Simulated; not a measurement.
**Si₂H₄F₄: molecular dynamics (part 1 of 3)**

- system: Si₂H₄F₄
- method: RKS B3LYP-D4/def2-SVP

It belongs to a series of runs on one base structure; here: dynamics from the highest image of the converged band. Figures and captions count atoms from 1; the log counts them from 0 in places.

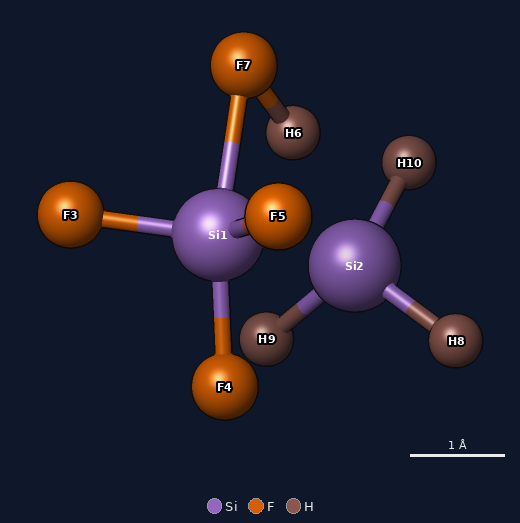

Fig. 1: The starting structure (ball-and-stick view, seen at a tilt; atoms are numbered from 1 in the order of the input). Bond lengths as drawn: F–H 1.18 Å, F–Si 1.61 to 1.88 Å and H–Si 1.48 to 1.49 Å.

The input:
```yaml
crystal:
  periodic: [false, false, false]
  atoms:
    - { symbol: Si, position_ang: [-0.774737, 0.887697, -0.082314] }
    - { symbol: Si, position_ang: [0.695903, -1.197266, 0.255941] }
    - { symbol: F, position_ang: [-1.660072, 1.081721, -1.407348] }
    - { symbol: F, position_ang: [-1.760372, -0.095039, 0.775721] }
    - { symbol: F, position_ang: [-0.696064, 2.142074, 0.916576] }
    - { symbol: H, position_ang: [0.868102, 0.446485, -0.563537] }
    - { symbol: F, position_ang: [0.732674, 1.530622, -1.000659] }
    - { symbol: H, position_ang: [0.691322, -1.241857, 1.737702] }
    - { symbol: H, position_ang: [-0.188212, -2.205107, -0.37678] }
    - { symbol: H, position_ang: [2.091258, -1.34933, -0.255202] }
basis:
  gaussian: { orbitals: def2-SVP }
hamiltonian:
  xc: b3lyp
  dispersion: d4
md:
  timestep: 0.5
  n_steps: 200
  ensemble: nve
  temperature: 100.0
  initial_velocities: maxwell_boltzmann
  seed: 4298
```

Hardware: 2 threads of Intel Xeon @ 2.90GHz (Ice Lake), 16 GiB of memory available, shared host.

Run as:
```bash
dft run input.yaml --threads 2 --pin off --max-ram 3072MiB --backend cpu --events-out ev --progress --plain --runs-dir out
```

What the program printed:
```
Engine: dft, x86_64-unknown-linux-gnu
Functional definition: B3LYP
  parameter a0 = 0.2
  parameter ax = 0.72
  parameter ac = 0.81
  exchange = (1 - a0 - ax)*slater_x + ax*b88_x + a0*exact_x
  correlation = (1 - ac)*vwn_rpa_c + ac*lyp_c
1116 factors; integrals over basis functions are off by at most 4.1e-4 eV
mean field evaluation 1: about -26673.7086 eV, gradient 5.6e1 eV
mean field evaluation 2: about -26666.3444 eV, gradient 9.1e1 eV
mean field evaluation 4: about -26678.5782 eV, gradient 3.1e0 eV
mean field evaluation 8: about -26678.6029 eV, gradient 1.0e-1 eV
mean field -26678.60292193 eV, -980.4205739742 hartree, gradient 4.8e-5 eV, S^2 0.000000; 0 other end points of the search recorded, 0 dependent functions left out
the calculation of the forces begins
reference -26678.60316021 eV, -980.4205827310 hartree; 34, 34 occupied and 78, 78 virtual orbitals, 1116 factors
md step     0: t =     0.00 fs  T =   100.0 K  F+E_penalty+E_count = -26678.94783294 eV  E_kin = 0.103408 eV  conserved = -26678.84442494 eV  (25 SCF iters)
these checks for a lower state are left out or cut short: starts, cluster_reference, orbital_swaps, neighbouring_geometries, increment
1116 factors; integrals over basis functions are off by at most 4.1e-4 eV
mean field evaluation 16: about -26678.5931 eV, gradient 4.1e-1 eV
mean field -26678.60195189 eV, -980.4205383262 hartree, gradient 1.5e-5 eV, S^2 0.000000; 0 other end points of the search recorded, 0 dependent functions left out
the calculation of the forces begins
reference -26678.60219011 eV, -980.4205470805 hartree; 34, 34 occupied and 78, 78 virtual orbitals, 1116 factors
md step     1: t =     0.50 fs  T =    99.1 K  F+E_penalty+E_count = -26678.94691227 eV  E_kin = 0.102494 eV  conserved = -26678.84441872 eV  (23 SCF iters)
[... from here on the SCF iterations and repeated set-up lines of each step are left out, up to the last step ...]
md step     2: t =     1.00 fs  T =    96.6 K  F+E_penalty+E_count = -26678.94426763 eV  E_kin = 0.099868 eV  conserved = -26678.84439940 eV  (23 SCF iters)
md step     3: t =     1.50 fs  T =    92.7 K  F+E_penalty+E_count = -26678.94020754 eV  E_kin = 0.095837 eV  conserved = -26678.84437018 eV  (23 SCF iters)
md step     4: t =     2.00 fs  T =    87.9 K  F+E_penalty+E_count = -26678.93520013 eV  E_kin = 0.090865 eV  conserved = -26678.84433518 eV  (23 SCF iters)
md step     5: t =     2.50 fs  T =    82.7 K  F+E_penalty+E_count = -26678.92979768 eV  E_kin = 0.085497 eV  conserved = -26678.84430108 eV  (23 SCF iters)
md step     6: t =     3.00 fs  T =    77.6 K  F+E_penalty+E_count = -26678.92453838 eV  E_kin = 0.080264 eV  conserved = -26678.84427424 eV  (23 SCF iters)
md step     7: t =     3.50 fs  T =    73.1 K  F+E_penalty+E_count = -26678.91985098 eV  E_kin = 0.075592 eV  conserved = -26678.84425849 eV  (23 SCF iters)
md step     8: t =     4.00 fs  T =    69.4 K  F+E_penalty+E_count = -26678.91598580 eV  E_kin = 0.071730 eV  conserved = -26678.84425615 eV  (22 SCF iters)
md step     9: t =     4.50 fs  T =    66.5 K  F+E_penalty+E_count = -26678.91298257 eV  E_kin = 0.068716 eV  conserved = -26678.84426615 eV  (22 SCF iters)
md step    10: t =     5.00 fs  T =    64.2 K  F+E_penalty+E_count = -26678.91068673 eV  E_kin = 0.066402 eV  conserved = -26678.84428482 eV  (22 SCF iters)
md step    11: t =     5.50 fs  T =    62.4 K  F+E_penalty+E_count = -26678.90880652 eV  E_kin = 0.064499 eV  conserved = -26678.84430706 eV  (22 SCF iters)
md step    12: t =     6.00 fs  T =    60.6 K  F+E_penalty+E_count = -26678.90699436 eV  E_kin = 0.062667 eV  conserved = -26678.84432705 eV  (23 SCF iters)
md step    13: t =     6.50 fs  T =    58.6 K  F+E_penalty+E_count = -26678.90493410 eV  E_kin = 0.060594 eV  conserved = -26678.84434031 eV  (23 SCF iters)
md step    14: t =     7.00 fs  T =    56.2 K  F+E_penalty+E_count = -26678.90241247 eV  E_kin = 0.058068 eV  conserved = -26678.84434418 eV  (23 SCF iters)
md step    15: t =     7.50 fs  T =    53.2 K  F+E_penalty+E_count = -26678.89936271 eV  E_kin = 0.055025 eV  conserved = -26678.84433820 eV  (23 SCF iters)
md step    16: t =     8.00 fs  T =    49.9 K  F+E_penalty+E_count = -26678.89587491 eV  E_kin = 0.051551 eV  conserved = -26678.84432359 eV  (23 SCF iters)
md step    17: t =     8.50 fs  T =    46.3 K  F+E_penalty+E_count = -26678.89217622 eV  E_kin = 0.047873 eV  conserved = -26678.84430290 eV  (23 SCF iters)
md step    18: t =     9.00 fs  T =    42.8 K  F+E_penalty+E_count = -26678.88858860 eV  E_kin = 0.044309 eV  conserved = -26678.84427998 eV  (23 SCF iters)
md step    19: t =     9.50 fs  T =    39.9 K  F+E_penalty+E_count = -26678.88547215 eV  E_kin = 0.041214 eV  conserved = -26678.84425844 eV  (23 SCF iters)
md step    20: t =    10.00 fs  T =    37.6 K  F+E_penalty+E_count = -26678.88316740 eV  E_kin = 0.038925 eV  conserved = -26678.84424211 eV  (23 SCF iters)
md step    21: t =    10.50 fs  T =    36.5 K  F+E_penalty+E_count = -26678.88194011 eV  E_kin = 0.037708 eV  conserved = -26678.84423244 eV  (27 SCF iters)
md step    22: t =    11.00 fs  T =    36.5 K  F+E_penalty+E_count = -26678.88194369 eV  E_kin = 0.037712 eV  conserved = -26678.84423150 eV  (23 SCF iters)
md step    23: t =    11.50 fs  T =    37.7 K  F+E_penalty+E_count = -26678.88319271 eV  E_kin = 0.038953 eV  conserved = -26678.84423955 eV  (23 SCF iters)
md step    24: t =    12.00 fs  T =    39.9 K  F+E_penalty+E_count = -26678.88555867 eV  E_kin = 0.041303 eV  conserved = -26678.84425567 eV  (23 SCF iters)
md step    25: t =    12.50 fs  T =    43.0 K  F+E_penalty+E_count = -26678.88878446 eV  E_kin = 0.044507 eV  conserved = -26678.84427723 eV  (23 SCF iters)
md step    26: t =    13.00 fs  T =    46.6 K  F+E_penalty+E_count = -26678.89252064 eV  E_kin = 0.048219 eV  conserved = -26678.84430198 eV  (23 SCF iters)
md step    27: t =    13.50 fs  T =    50.3 K  F+E_penalty+E_count = -26678.89637328 eV  E_kin = 0.052047 eV  conserved = -26678.84432589 eV  (23 SCF iters)
md step    28: t =    14.00 fs  T =    53.8 K  F+E_penalty+E_count = -26678.89996625 eV  E_kin = 0.055622 eV  conserved = -26678.84434474 eV  (23 SCF iters)
md step    29: t =    14.50 fs  T =    56.7 K  F+E_penalty+E_count = -26678.90300527 eV  E_kin = 0.058650 eV  conserved = -26678.84435488 eV  (23 SCF iters)
md step    30: t =    15.00 fs  T =    59.0 K  F+E_penalty+E_count = -26678.90533472 eV  E_kin = 0.060981 eV  conserved = -26678.84435385 eV  (23 SCF iters)
md step    31: t =    15.50 fs  T =    60.6 K  F+E_penalty+E_count = -26678.90697594 eV  E_kin = 0.062635 eV  conserved = -26678.84434077 eV  (23 SCF iters)
md step    32: t =    16.00 fs  T =    61.7 K  F+E_penalty+E_count = -26678.90813829 eV  E_kin = 0.063821 eV  conserved = -26678.84431719 eV  (23 SCF iters)
md step    33: t =    16.50 fs  T =    62.8 K  F+E_penalty+E_count = -26678.90919531 eV  E_kin = 0.064909 eV  conserved = -26678.84428624 eV  (23 SCF iters)
md step    34: t =    17.00 fs  T =    64.2 K  F+E_penalty+E_count = -26678.91063048 eV  E_kin = 0.066377 eV  conserved = -26678.84425320 eV  (23 SCF iters)
md step    35: t =    17.50 fs  T =    66.5 K  F+E_penalty+E_count = -26678.91295870 eV  E_kin = 0.068735 eV  conserved = -26678.84422400 eV  (23 SCF iters)
md step    36: t =    18.00 fs  T =    70.1 K  F+E_penalty+E_count = -26678.91664139 eV  E_kin = 0.072439 eV  conserved = -26678.84420249 eV  (23 SCF iters)
md step    37: t =    18.50 fs  T =    75.3 K  F+E_penalty+E_count = -26678.92202004 eV  E_kin = 0.077829 eV  conserved = -26678.84419108 eV  (27 SCF iters)
md step    38: t =    19.00 fs  T =    82.3 K  F+E_penalty+E_count = -26678.92928072 eV  E_kin = 0.085091 eV  conserved = -26678.84418924 eV  (27 SCF iters)
md step    39: t =    19.50 fs  T =    91.2 K  F+E_penalty+E_count = -26678.93846292 eV  E_kin = 0.094269 eV  conserved = -26678.84419424 eV  (27 SCF iters)
md step    40: t =    20.00 fs  T =   101.8 K  F+E_penalty+E_count = -26678.94950678 eV  E_kin = 0.105306 eV  conserved = -26678.84420084 eV  (27 SCF iters)
md step    41: t =    20.50 fs  T =   114.2 K  F+E_penalty+E_count = -26678.96232879 eV  E_kin = 0.118124 eV  conserved = -26678.84420469 eV  (27 SCF iters)
md step    42: t =    21.00 fs  T =   128.3 K  F+E_penalty+E_count = -26678.97689648 eV  E_kin = 0.132694 eV  conserved = -26678.84420255 eV  (27 SCF iters)
md step    43: t =    21.50 fs  T =   144.2 K  F+E_penalty+E_count = -26678.99328288 eV  E_kin = 0.149088 eV  conserved = -26678.84419441 eV  (27 SCF iters)
md step    44: t =    22.00 fs  T =   162.0 K  F+E_penalty+E_count = -26679.01167654 eV  E_kin = 0.167493 eV  conserved = -26678.84418323 eV  (27 SCF iters)
md step    45: t =    22.50 fs  T =   182.0 K  F+E_penalty+E_count = -26679.03233873 eV  E_kin = 0.188163 eV  conserved = -26678.84417540 eV  (27 SCF iters)
md step    46: t =    23.00 fs  T =   204.4 K  F+E_penalty+E_count = -26679.05550732 eV  E_kin = 0.211326 eV  conserved = -26678.84418113 eV  (27 SCF iters)
md step    47: t =    23.50 fs  T =   229.2 K  F+E_penalty+E_count = -26679.08125580 eV  E_kin = 0.237045 eV  conserved = -26678.84421100 eV  (27 SCF iters)
md step    48: t =    24.00 fs  T =   256.3 K  F+E_penalty+E_count = -26679.10933973 eV  E_kin = 0.265066 eV  conserved = -26678.84427405 eV  (27 SCF iters)
md step    49: t =    24.50 fs  T =   285.0 K  F+E_penalty+E_count = -26679.13906923 eV  E_kin = 0.294696 eV  conserved = -26678.84437344 eV  (27 SCF iters)
md step    50: t =    25.00 fs  T =   314.1 K  F+E_penalty+E_count = -26679.16926843 eV  E_kin = 0.324766 eV  conserved = -26678.84450270 eV  (26 SCF iters)
md step    51: t =    25.50 fs  T =   342.1 K  F+E_penalty+E_count = -26679.19838251 eV  E_kin = 0.353742 eV  conserved = -26678.84464007 eV  (26 SCF iters)
md step    52: t =    26.00 fs  T =   367.5 K  F+E_penalty+E_count = -26679.22478904 eV  E_kin = 0.380037 eV  conserved = -26678.84475247 eV  (26 SCF iters, 3 dispersion substeps)
md step    53: t =    26.50 fs  T =   389.2 K  F+E_penalty+E_count = -26679.24728780 eV  E_kin = 0.402488 eV  conserved = -26678.84479974 eV  (26 SCF iters, 3 dispersion substeps)
md step    54: t =    27.00 fs  T =   407.0 K  F+E_penalty+E_count = -26679.26566260 eV  E_kin = 0.420909 eV  conserved = -26678.84475330 eV  (25 SCF iters, 3 dispersion substeps)
md step    55: t =    27.50 fs  T =   422.1 K  F+E_penalty+E_count = -26679.28106173 eV  E_kin = 0.436447 eV  conserved = -26678.84461441 eV  (25 SCF iters, 3 dispersion substeps)
md step    56: t =    28.00 fs  T =   436.6 K  F+E_penalty+E_count = -26679.29590701 eV  E_kin = 0.451475 eV  conserved = -26678.84443209 eV  (25 SCF iters, 3 dispersion substeps)
md step    57: t =    28.50 fs  T =   453.4 K  F+E_penalty+E_count = -26679.31313327 eV  E_kin = 0.468842 eV  conserved = -26678.84429131 eV  (25 SCF iters, 3 dispersion substeps)
md step    58: t =    29.00 fs  T =   474.5 K  F+E_penalty+E_count = -26679.33492392 eV  E_kin = 0.490648 eV  conserved = -26678.84427612 eV  (28 SCF iters, 3 dispersion substeps)
md step    59: t =    29.50 fs  T =   500.0 K  F+E_penalty+E_count = -26679.36150224 eV  E_kin = 0.517083 eV  conserved = -26678.84441894 eV  (28 SCF iters, 3 dispersion substeps)
md step    60: t =    30.00 fs  T =   528.0 K  F+E_penalty+E_count = -26679.39070502 eV  E_kin = 0.546033 eV  conserved = -26678.84467216 eV  (28 SCF iters, 3 dispersion substeps)
md step    61: t =    30.50 fs  T =   554.9 K  F+E_penalty+E_count = -26679.41874523 eV  E_kin = 0.573823 eV  conserved = -26678.84492226 eV  (28 SCF iters, 3 dispersion substeps)
md step    62: t =    31.00 fs  T =   577.2 K  F+E_penalty+E_count = -26679.44192787 eV  E_kin = 0.596883 eV  conserved = -26678.84504469 eV  (28 SCF iters, 3 dispersion substeps)
md step    63: t =    31.50 fs  T =   593.3 K  F+E_penalty+E_count = -26679.45852210 eV  E_kin = 0.613556 eV  conserved = -26678.84496564 eV  (28 SCF iters, 3 dispersion substeps)
md step    64: t =    32.00 fs  T =   604.6 K  F+E_penalty+E_count = -26679.46988299 eV  E_kin = 0.625188 eV  conserved = -26678.84469490 eV  (28 SCF iters, 3 dispersion substeps)
md step    65: t =    32.50 fs  T =   615.0 K  F+E_penalty+E_count = -26679.48028337 eV  E_kin = 0.635957 eV  conserved = -26678.84432647 eV  (27 SCF iters, 3 dispersion substeps)
md step    66: t =    33.00 fs  T =   630.0 K  F+E_penalty+E_count = -26679.49547249 eV  E_kin = 0.651472 eV  conserved = -26678.84399999 eV  (26 SCF iters, 3 dispersion substeps)
md step    67: t =    33.50 fs  T =   654.4 K  F+E_penalty+E_count = -26679.52053758 eV  E_kin = 0.676695 eV  conserved = -26678.84384278 eV  (25 SCF iters, 3 dispersion substeps)
md step    68: t =    34.00 fs  T =   690.5 K  F+E_penalty+E_count = -26679.55795306 eV  E_kin = 0.714038 eV  conserved = -26678.84391546 eV  (26 SCF iters, 3 dispersion substeps)
md step    69: t =    34.50 fs  T =   737.3 K  F+E_penalty+E_count = -26679.60663799 eV  E_kin = 0.762450 eV  conserved = -26678.84418758 eV  (26 SCF iters, 3 dispersion substeps)
md step    70: t =    35.00 fs  T =   790.9 K  F+E_penalty+E_count = -26679.66238784 eV  E_kin = 0.817831 eV  conserved = -26678.84455649 eV  (25 SCF iters, 3 dispersion substeps)
md step    71: t =    35.50 fs  T =   845.7 K  F+E_penalty+E_count = -26679.71941784 eV  E_kin = 0.874523 eV  conserved = -26678.84489442 eV  (26 SCF iters, 3 dispersion substeps)
md step    72: t =    36.00 fs  T =   896.7 K  F+E_penalty+E_count = -26679.77231691 eV  E_kin = 0.927217 eV  conserved = -26678.84509942 eV  (26 SCF iters, 3 dispersion substeps)
md step    73: t =    36.50 fs  T =   940.5 K  F+E_penalty+E_count = -26679.81764964 eV  E_kin = 0.972526 eV  conserved = -26678.84512399 eV  (26 SCF iters, 3 dispersion substeps)
md step    74: t =    37.00 fs  T =   976.5 K  F+E_penalty+E_count = -26679.85472213 eV  E_kin = 1.009736 eV  conserved = -26678.84498580 eV  (26 SCF iters, 3 dispersion substeps)
md step    75: t =    37.50 fs  T =  1006.3 K  F+E_penalty+E_count = -26679.88537331 eV  E_kin = 1.040623 eV  conserved = -26678.84475023 eV  (25 SCF iters, 3 dispersion substeps)
md step    76: t =    38.00 fs  T =  1033.3 K  F+E_penalty+E_count = -26679.91299753 eV  E_kin = 1.068491 eV  conserved = -26678.84450664 eV  (25 SCF iters, 3 dispersion substeps)
md step    77: t =    38.50 fs  T =  1060.7 K  F+E_penalty+E_count = -26679.94118858 eV  E_kin = 1.096853 eV  conserved = -26678.84433591 eV  (25 SCF iters, 3 dispersion substeps)
md step    78: t =    39.00 fs  T =  1091.0 K  F+E_penalty+E_count = -26679.97249655 eV  E_kin = 1.128213 eV  conserved = -26678.84428341 eV  (25 SCF iters, 3 dispersion substeps)
md step    79: t =    39.50 fs  T =  1125.0 K  F+E_penalty+E_count = -26680.00771152 eV  E_kin = 1.163363 eV  conserved = -26678.84434807 eV  (26 SCF iters, 3 dispersion substeps)
md step    80: t =    40.00 fs  T =  1161.8 K  F+E_penalty+E_count = -26680.04585317 eV  E_kin = 1.201364 eV  conserved = -26678.84448889 eV  (25 SCF iters, 3 dispersion substeps)
md step    81: t =    40.50 fs  T =  1199.2 K  F+E_penalty+E_count = -26680.08475687 eV  E_kin = 1.240109 eV  conserved = -26678.84464823 eV  (26 SCF iters, 3 dispersion substeps)
md step    82: t =    41.00 fs  T =  1235.1 K  F+E_penalty+E_count = -26680.12192878 eV  E_kin = 1.277152 eV  conserved = -26678.84477664 eV  (26 SCF iters, 3 dispersion substeps)
md step    83: t =    41.50 fs  T =  1267.3 K  F+E_penalty+E_count = -26680.15531570 eV  E_kin = 1.310471 eV  conserved = -26678.84484488 eV  (26 SCF iters, 3 dispersion substeps)
md step    84: t =    42.00 fs  T =  1294.8 K  F+E_penalty+E_count = -26680.18377607 eV  E_kin = 1.338930 eV  conserved = -26678.84484614 eV  (26 SCF iters, 3 dispersion substeps)
md step    85: t =    42.50 fs  T =  1317.5 K  F+E_penalty+E_count = -26680.20721131 eV  E_kin = 1.362420 eV  conserved = -26678.84479108 eV  (26 SCF iters, 3 dispersion substeps)
md step    86: t =    43.00 fs  T =  1336.2 K  F+E_penalty+E_count = -26680.22643961 eV  E_kin = 1.381743 eV  conserved = -26678.84469711 eV  (26 SCF iters, 3 dispersion substeps)
md step    87: t =    43.50 fs  T =  1352.3 K  F+E_penalty+E_count = -26680.24294571 eV  E_kin = 1.398363 eV  conserved = -26678.84458247 eV  (26 SCF iters, 3 dispersion substeps)
md step    88: t =    44.00 fs  T =  1367.5 K  F+E_penalty+E_count = -26680.25860170 eV  E_kin = 1.414138 eV  conserved = -26678.84446356 eV  (26 SCF iters, 3 dispersion substeps)
md step    89: t =    44.50 fs  T =  1383.9 K  F+E_penalty+E_count = -26680.27539771 eV  E_kin = 1.431043 eV  conserved = -26678.84435497 eV  (25 SCF iters, 3 dispersion substeps)
md step    90: t =    45.00 fs  T =  1403.1 K  F+E_penalty+E_count = -26680.29516019 eV  E_kin = 1.450890 eV  conserved = -26678.84426998 eV  (26 SCF iters, 3 dispersion substeps)
md step    91: t =    45.50 fs  T =  1426.4 K  F+E_penalty+E_count = -26680.31921827 eV  E_kin = 1.474998 eV  conserved = -26678.84422020 eV  (26 SCF iters, 3 dispersion substeps)
md step    92: t =    46.00 fs  T =  1454.3 K  F+E_penalty+E_count = -26680.34808125 eV  E_kin = 1.503867 eV  conserved = -26678.84421395 eV  (26 SCF iters, 3 dispersion substeps)
md step    93: t =    46.50 fs  T =  1486.4 K  F+E_penalty+E_count = -26680.38134872 eV  E_kin = 1.537096 eV  conserved = -26678.84425280 eV  (25 SCF iters, 3 dispersion substeps)
md step    94: t =    47.00 fs  T =  1521.8 K  F+E_penalty+E_count = -26680.41794838 eV  E_kin = 1.573615 eV  conserved = -26678.84433380 eV  (26 SCF iters, 3 dispersion substeps)
md step    95: t =    47.50 fs  T =  1558.8 K  F+E_penalty+E_count = -26680.45640409 eV  E_kin = 1.611952 eV  conserved = -26678.84445218 eV  (25 SCF iters, 3 dispersion substeps)
md step    96: t =    48.00 fs  T =  1595.9 K  F+E_penalty+E_count = -26680.49489868 eV  E_kin = 1.650300 eV  conserved = -26678.84459866 eV  (24 SCF iters, 3 dispersion substeps)
md step    97: t =    48.50 fs  T =  1630.9 K  F+E_penalty+E_count = -26680.53128771 eV  E_kin = 1.686529 eV  conserved = -26678.84475829 eV  (25 SCF iters, 3 dispersion substeps)
md step    98: t =    49.00 fs  T =  1661.7 K  F+E_penalty+E_count = -26680.56325143 eV  E_kin = 1.718342 eV  conserved = -26678.84490917 eV  (24 SCF iters, 3 dispersion substeps)
md step    99: t =    49.50 fs  T =  1686.1 K  F+E_penalty+E_count = -26680.58860824 eV  E_kin = 1.743582 eV  conserved = -26678.84502655 eV  (24 SCF iters, 3 dispersion substeps)
md step   100: t =    50.00 fs  T =  1702.6 K  F+E_penalty+E_count = -26680.60571101 eV  E_kin = 1.760625 eV  conserved = -26678.84508556 eV  (24 SCF iters, 3 dispersion substeps)
md step   101: t =    50.50 fs  T =  1710.5 K  F+E_penalty+E_count = -26680.61384308 eV  E_kin = 1.768776 eV  conserved = -26678.84506691 eV  (24 SCF iters, 3 dispersion substeps)
md step   102: t =    51.00 fs  T =  1710.3 K  F+E_penalty+E_count = -26680.61351544 eV  E_kin = 1.768553 eV  conserved = -26678.84496287 eV  (25 SCF iters, 3 dispersion substeps)
md step   103: t =    51.50 fs  T =  1703.7 K  F+E_penalty+E_count = -26680.60656164 eV  E_kin = 1.761775 eV  conserved = -26678.84478630 eV  (25 SCF iters, 3 dispersion substeps)
md step   104: t =    52.00 fs  T =  1693.6 K  F+E_penalty+E_count = -26680.59592549 eV  E_kin = 1.751356 eV  conserved = -26678.84456963 eV  (25 SCF iters, 3 dispersion substeps)
md step   105: t =    52.50 fs  T =  1683.4 K  F+E_penalty+E_count = -26680.58512569 eV  E_kin = 1.740763 eV  conserved = -26678.84436319 eV  (24 SCF iters, 3 dispersion substeps)
```

Run time: the B3LYP-D4/def2-SVP dynamics run behind this (10 atoms in its input) took 7.1 min on 2 threads of Intel Xeon Platinum 8375C (Ice Lake). The machine was shared, so the time is rough. The program was a development build.
